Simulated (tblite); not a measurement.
Geometry relaxation, with input and output: C₅H₁₃NSi (part 1 of 3)

System: C₅H₁₃NSi, SMILES C=C[Si@H](CC)NC.
Method: GFN2-xTB geometry optimisation, gas phase (tblite 0.8.0).

It belongs to a series of runs on one base structure; here: constitutional isomer.

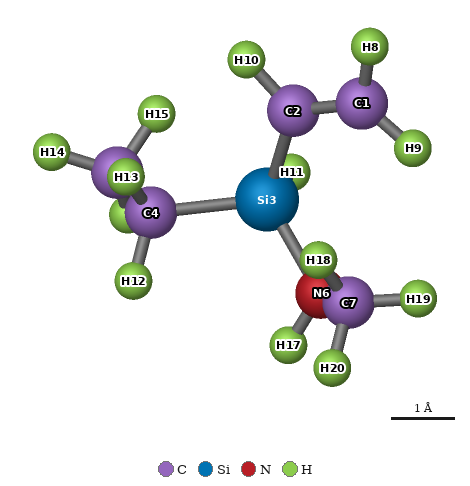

**Figure 1.** The input geometry (ball-and-stick view, seen at a tilt; atoms are numbered from 1 in the order of the input). Bond lengths as drawn: C–C 1.31 to 1.50 Å, C–H 1.08 to 1.14 Å, C–N 1.45 Å, C–Si 1.83 to 1.86 Å, H–N 1.03 Å, H–Si 1.50 Å and N–Si 1.75 Å.

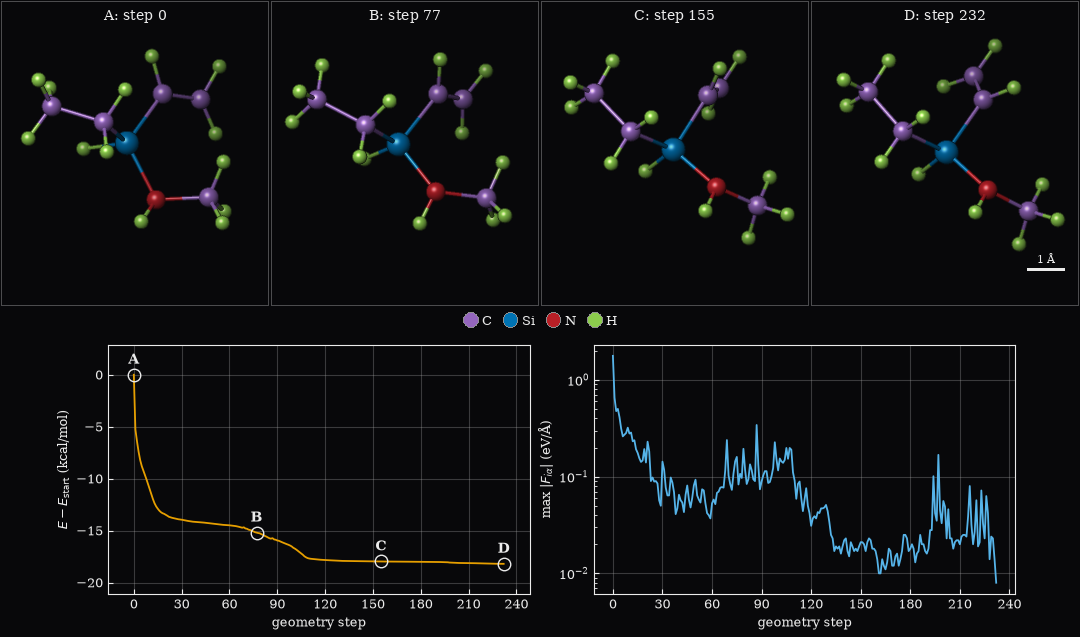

**Figure 2.** Frames of the relaxation (ball-and-stick view, seen at a tilt) above the curves, on which the letters mark them (steps are counted from 0).

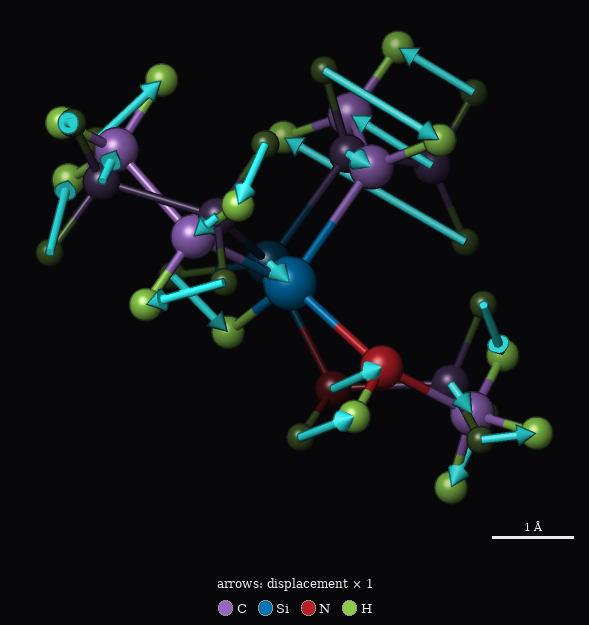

**Figure 3.** Start (faint) and end (solid) with the displacements as teal arrows, at true length (ball-and-stick view, seen at a tilt). The two geometries are laid on each other by the best rigid fit. The energy falls by 18.2 kcal/mol in 232 geometry steps. Largest force component: 1.8 eV/Å at the start, 0.008 eV/Å at the end. H9 moves most after the best rigid fit: 2.63 Å. Largest moves by element: H 2.63 Å, C 1.20 Å, N 1.10 Å, Si 0.41 Å. Distances before and after: C2–Si3 1.827 → 1.887 Å, C5–H15 1.139 → 1.088 Å, Si3–C4 1.859 → 1.902 Å, C7–H20 1.134 → 1.092 Å. Among the angles that change: C2–Si3–N6 115.7° → 105.8°, N6–Si3–H11 107.2° → 115.8°, Si3–N6–C7 114.6° → 122.4°. (Atoms are counted from 1 in the order of the input.)

The input and output of the run follow.

## Input
```
{"job": {"kind": "relax", "xc": "GFN2-xTB", "basis": "xTB"}, "charge": 0, "multiplicity": 1}
C      0.653400     2.513100    -0.418300
C     -0.286900     1.627800    -0.181800
Si    -0.154300    -0.169700    -0.480700
C     -1.171500    -1.055400     0.798200
C     -2.487600    -1.423500     0.171900
N      1.477400    -0.799400    -0.613900
C      2.483800    -0.029700     0.097500
H      0.452000     3.576500    -0.176500
H      1.625400     2.307200    -0.843400
H     -1.226800     1.995000     0.270000
H     -0.827400    -0.399900    -1.801400
H     -0.630200    -1.965000     1.177100
H     -1.373800    -0.331600     1.616000
H     -3.316000    -1.557100     0.874600
H     -2.778900    -0.563800    -0.515500
H     -2.356000    -2.305600    -0.463700
H      1.517300    -1.810500    -0.402400
H      2.090400     0.663400     0.841600
H      3.152500     0.475600    -0.632000
H      3.152100    -0.736700     0.679300
```

The first line tells a small driver script what to run in tblite; the rest is the geometry in Å.

Run as:
```bash
OMP_NUM_THREADS=1 python <driver script> task.json out
```

## Output
```
step      E/eV     max force
  0    -596.48033    2.246
  1    -596.70882    0.758
  2    -596.75832    0.553
  3    -596.80183    0.537
  4    -596.83670    0.452
  5    -596.86186    0.379
  6    -596.88047    0.306
  7    -596.89827    0.320
  8    -596.91802    0.384
  9    -596.93852    0.385
 10    -596.95952    0.308
 11    -596.98005    0.310
 12    -596.99936    0.338
 13    -597.01675    0.328
 14    -597.02966    0.252
 15    -597.03923    0.202
 16    -597.04755    0.178
 17    -597.05389    0.149
 18    -597.05820    0.156
 19    -597.06075    0.304
 20    -597.06469    0.175
 21    -597.06864    0.235
 22    -597.07314    0.189
 23    -597.07537    0.098
 24    -597.07740    0.102
 25    -597.07897    0.100
 26    -597.08087    0.114
 27    -597.08247    0.099
 28    -597.08354    0.070
 29    -597.08433    0.062
 30    -597.08527    0.152
 31    -597.08664    0.123
 32    -597.08847    0.083
 33    -597.08959    0.080
 34    -597.09053    0.076
 35    -597.09158    0.099
 36    -597.09275    0.087
 37    -597.09360    0.071
 38    -597.09410    0.047
 39    -597.09452    0.065
 40    -597.09504    0.079
 41    -597.09567    0.061
 42    -597.09625    0.055
 43    -597.09679    0.050
 44    -597.09744    0.086
 45    -597.09823    0.097
 46    -597.09900    0.066
 47    -597.09964    0.050
 48    -597.10025    0.061
 49    -597.10100    0.101
 50    -597.10194    0.114
 51    -597.10288    0.079
 52    -597.10365    0.062
 53    -597.10434    0.071
 54    -597.10516    0.098
 55    -597.10612    0.099
 56    -597.10685    0.060
 57    -597.10720    0.051
 58    -597.10762    0.047
 59    -597.10805    0.050
 60    -597.10867    0.061
 61    -597.10942    0.065
 62    -597.11022    0.065
 63    -597.11105    0.086
 64    -597.11205    0.096
 65    -597.11340    0.095
 66    -597.11509    0.088
 67    -597.11693    0.097
 68    -597.11879    0.130
 69    -597.11707    0.258
 70    -597.12193    0.110
 71    -597.12323    0.086
 72    -597.12703    0.080
 73    -597.12856    0.122
 74    -597.13127    0.171
 75    -597.13415    0.162
 76    -597.13749    0.108
 77    -597.13931    0.111
 78    -597.14095    0.107
 79    -597.14215    0.243
 80    -597.14579    0.153
 81    -597.14830    0.100
 82    -597.15265    0.119
 83    -597.15536    0.209
 84    -597.15911    0.136
 85    -597.16254    0.114
 86    -597.16449    0.113
 87    -597.16236    0.369
 88    -597.16766    0.165
 89    -597.16901    0.082
 90    -597.17203    0.121
 91    -597.17338    0.134
 92    -597.17660    0.137
 93    -597.17937    0.128
 94    -597.18223    0.117
 95    -597.18470    0.122
 96    -597.18754    0.129
 97    -597.19000    0.171
 98    -597.19304    0.270
 99    -597.19672    0.214
100    -597.20233    0.166
101    -597.20602    0.175
102    -597.21057    0.194
103    -597.21582    0.198
104    -597.22097    0.183
105    -597.22610    0.276
106    -597.23147    0.173
107    -597.23799    0.279
108    -597.24221    0.212
109    -597.24555    0.118
110    -597.24728    0.105
111    -597.24847    0.073
112    -597.24918    0.092
113    -597.25001    0.091
114    -597.25071    0.065
115    -597.25132    0.053
116    -597.25187    0.063
117    -597.25239    0.083
118    -597.25286    0.054
119    -597.25328    0.044
120    -597.25367    0.033
121    -597.25403    0.040
122    -597.25441    0.041
123    -597.25476    0.039
124    -597.25513    0.048
125    -597.25559    0.054
126    -597.25614    0.053
127    -597.25662    0.048
128    -597.25691    0.052
129    -597.25707    0.056
130    -597.25720    0.049
131    -597.25735    0.038
132    -597.25750    0.029
133    -597.25762    0.026
134    -597.25772    0.019
135    -597.25782    0.019
136    -597.25793    0.020
137    -597.25801    0.019
138    -597.25809    0.018
139    -597.25815    0.020
140    -597.25822    0.024
141    -597.25830    0.025
142    -597.25839    0.021
143    -597.25849    0.021
144    -597.25862    0.023
145    -597.25875    0.022
146    -597.25883    0.019
147    -597.25890    0.021
148    -597.25896    0.021
149    -597.25905    0.021
150    -597.25916    0.021
151    -597.25924    0.022
152    -597.25929    0.020
153    -597.25935    0.020
154    -597.25944    0.027
155    -597.25959    0.034
156    -597.25975    0.029
157    -597.25987    0.021
158    -597.25995    0.019
159    -597.26001    0.017
160    -597.26007    0.018
161    -597.26012    0.012
162    -597.26016    0.011
163    -597.26017    0.016
164    -597.26020    0.012
165    -597.26023    0.011
166    -597.26029    0.015
167    -597.26036    0.021
168    -597.26042    0.021
169    -597.26047    0.015
170    -597.26052    0.013
171    -597.26058    0.015
172    -597.26063    0.019
173    -597.26068    0.016
174    -597.26073    0.017
175    -597.26079    0.017
176    -597.26088    0.025
177    -597.26097    0.028
178    -597.26104    0.024
179    -597.26107    0.019
180    -597.26111    0.018
181    -597.26114    0.020
182    -597.26123    0.018
183    -597.26127    0.015
184    -597.26131    0.017
185    -597.26136    0.018
186    -597.26144    0.026
187    -597.26150    0.023
188    -597.26158    0.023
189    -597.26163    0.022
190    -597.26171    0.019
191    -597.26178    0.021
192    -597.26196    0.032
193    -597.26222    0.029
194    -597.26226    0.109
195    -597.26286    0.052
196    -597.26321    0.041
197    -597.26307    0.191
198    -597.26412    0.064
199    -597.26447    0.035
200    -597.26492    0.062
201    -597.26522    0.059
202    -597.26568    0.025
203    -597.26581    0.059
204    -597.26593    0.027
205    -597.26599    0.027
206    -597.26603    0.019
207    -597.26609    0.022
208    -597.26615    0.023
209    -597.26621    0.023
210    -597.26630    0.021
211    -597.26641    0.024
212    -597.26655    0.026
213    -597.26671    0.027
214    -597.26690    0.026
215    -597.26710    0.052
216    -597.26697    0.092
217    -597.26748    0.038
218    -597.26764    0.025
219    -597.26781    0.031
220    -597.26803    0.060
221    -597.26818    0.025
222    -597.26836    0.028
223    -597.26856    0.101
224    -597.26878    0.037
225    -597.26894    0.024
226    -597.26906    0.077
227    -597.26922    0.053
228    -597.26930    0.015
229    -597.26937    0.026
230    -597.26943    0.025
231    -597.26948    0.016
232    -597.26951    0.009
```

## Trajectory as extended XYZ (Å, eV, eV/Å), 24 of the 233 frames kept, from step=0 to step=232
```
20
Properties=species:S:1:pos:R:3:forces:R:3 step=0 energy=-596.48033
C     0.6534    2.5131   -0.4183    0.0800   1.6500   0.1370
C    -0.2869    1.6278   -0.1818   -0.6270   0.8550   0.6370
Si   -0.1543   -0.1697   -0.4807    0.6530  -1.2120  -1.7750
C    -1.1715   -1.0554    0.7982    0.0880  -0.3760   1.2900
C    -2.4876   -1.4235    0.1719   -0.8390   0.7720  -1.1390
N     1.4774   -0.7994   -0.6139   -0.7810  -0.1020   0.5530
C     2.4838   -0.0297    0.0975    1.6320  -1.2510   0.4570
H     0.4520    3.5765   -0.1765    0.3690  -0.6310  -0.2620
H     1.6254    2.3072   -0.8434   -0.2990  -0.0890   0.0450
H    -1.2268    1.9950    0.2700    0.4990  -0.2070  -0.3010
H    -0.8274   -0.3999   -1.8014    0.4210  -0.0270   0.1660
H    -0.6302   -1.9650    1.1771   -0.6950   0.8640   0.0390
H    -1.3738   -0.3316    1.6160    0.2250  -0.7590  -0.0390
H    -3.3160   -1.5571    0.8746    0.3200  -0.2110  -0.0840
H    -2.7789   -0.5638   -0.5155    0.0100  -1.0980   0.7820
H    -2.3560   -2.3056   -0.4637   -0.2660   0.1970   0.2230
H     1.5173   -1.8105   -0.4024    0.1880   0.9240  -0.2630
H     2.0904    0.6634    0.8416    0.0190   0.0900  -0.3310
H     3.1525    0.4756   -0.6320   -0.4830  -0.0560   0.4210
H     3.1521   -0.7367    0.6793   -0.5180   0.6680  -0.5570
20
Properties=species:S:1:pos:R:3:forces:R:3 step=10 energy=-596.95952
C     0.6428    2.6086   -0.4159   -0.1000  -0.1720  -0.0700
C    -0.2822    1.6891   -0.1837    0.0150  -0.2700  -0.0090
Si   -0.1564   -0.1762   -0.5444    0.0980  -0.0230   0.1120
C    -1.2318   -1.0428    0.8021    0.0050   0.0780  -0.2710
C    -2.5717   -1.4264    0.1674    0.0860  -0.0660   0.1670
N     1.4642   -0.7747   -0.4907    0.0090   0.1240   0.1400
C     2.5684   -0.0643    0.1340   -0.0650  -0.0330  -0.0510
H     0.5199    3.6580   -0.1902   -0.0730  -0.0320   0.0430
H     1.5832    2.3397   -0.8679   -0.0090   0.0450  -0.0170
H    -1.2264    1.9809    0.2709    0.1290   0.1420  -0.0530
H    -0.6740   -0.4594   -1.9134    0.1310   0.0390   0.2760
H    -0.7521   -1.9422    1.2026   -0.0460   0.0880  -0.1480
H    -1.3784   -0.3893    1.6697   -0.1350  -0.0240  -0.2070
H    -3.3154   -1.6533    0.9294   -0.0580  -0.0180  -0.0660
H    -2.9422   -0.6248   -0.4727   -0.0550  -0.0690   0.1910
H    -2.4348   -2.3089   -0.4592   -0.0590   0.1020   0.0530
H     1.6036   -1.7766   -0.5252    0.0190   0.2790  -0.0790
H     2.1869    0.6829    0.8389    0.1750  -0.1460  -0.1600
H     3.1767    0.4475   -0.6258   -0.0800  -0.0730   0.1020
H     3.2146   -0.7570    0.6711    0.0140   0.0310   0.0470
20
Properties=species:S:1:pos:R:3:forces:R:3 step=20 energy=-597.06469
C     0.6409    2.6081   -0.4468   -0.0820  -0.0420   0.0080
C    -0.2717    1.6857   -0.1838   -0.0290  -0.0630  -0.0220
Si   -0.1368   -0.1736   -0.5143   -0.0600   0.0540   0.0690
C    -1.3024   -1.0353    0.7501    0.1320   0.0360  -0.0250
C    -2.6571   -1.4582    0.1874    0.0890   0.0380   0.0400
N     1.4744   -0.7502   -0.3237   -0.1050  -0.1400   0.0060
C     2.6454   -0.0722    0.1704   -0.0850  -0.0290  -0.0310
H     0.4780    3.6468   -0.1931    0.0970   0.0000  -0.0900
H     1.5790    2.3669   -0.9219   -0.0590   0.0430   0.0600
H    -1.1999    2.0235    0.2714    0.0810  -0.0660   0.0060
H    -0.5286   -0.4901   -1.9000   -0.0760   0.0260   0.0010
H    -0.7994   -1.9219    1.1428   -0.0540   0.0170   0.0400
H    -1.4647   -0.3725    1.6058   -0.0100  -0.0530  -0.0670
H    -3.3290   -1.7535    0.9915   -0.0290  -0.0330  -0.0060
H    -3.1247   -0.6450   -0.3644    0.0220  -0.0290   0.0080
H    -2.5353   -2.3083   -0.4805   -0.0280   0.0760  -0.0600
H     1.6822   -1.6597   -0.7076    0.0530   0.0900  -0.0180
H     2.3320    0.7121    0.8533    0.0550   0.0270   0.0440
H     3.2246    0.3865   -0.6394    0.0570  -0.0270  -0.0110
H     3.2877   -0.7785    0.6997    0.0310   0.0760   0.0480
```

Time and hardware: the GFN2-xTB geometry optimisation behind this (20 atoms in its input) took 1.4 s (wall time) on one thread of Arm Neoverse V2, with a peak memory of 0.18 GiB. The host was shared, so the time is rough.
